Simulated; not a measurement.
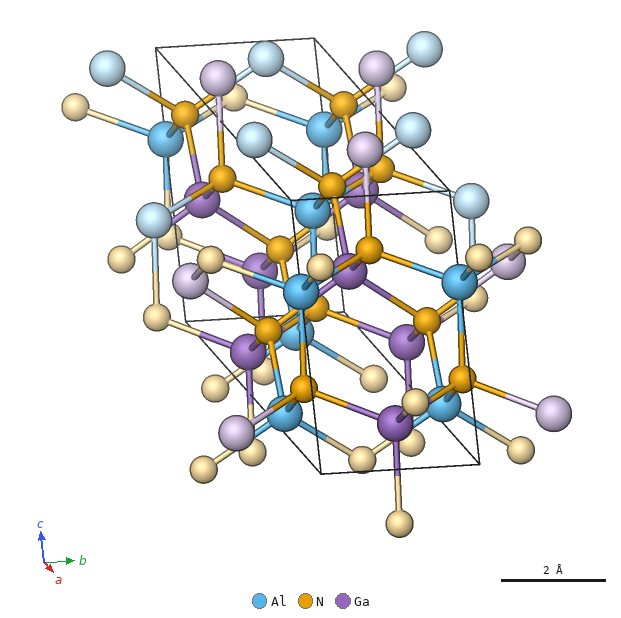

Crystal structure, ball-and-stick style, seen slightly off an axis. The edges of the conventional unit cell are marked. Periodic images bonded to atoms of the box are shown as well, in fainter colours.

AlGaN$_{2}$, space group Cm (No. 8), a = 11.54 Å, b = 3.14 Å, c = 5.44 Å, α = 90.00°, β = 118.12°, γ = 90.00°.

Method: difference of finished runs, DFT, r2SCAN, plane waves, PAW; a basis cut at 500 eV.

Q: Classify it as metallic or gapped, with the value.

A: An insulator at this level, with a gap of 3.47 eV.

The initial geometry was a structure type filled with these elements by a generator (whether the compound takes this form wasn't checked). Earlier steps of the study, as a rule a relaxation of our own, may have changed the cell and positions, so they can lie some per cent off the listed ones. It was run through an electronic-structure code as a DFT input.
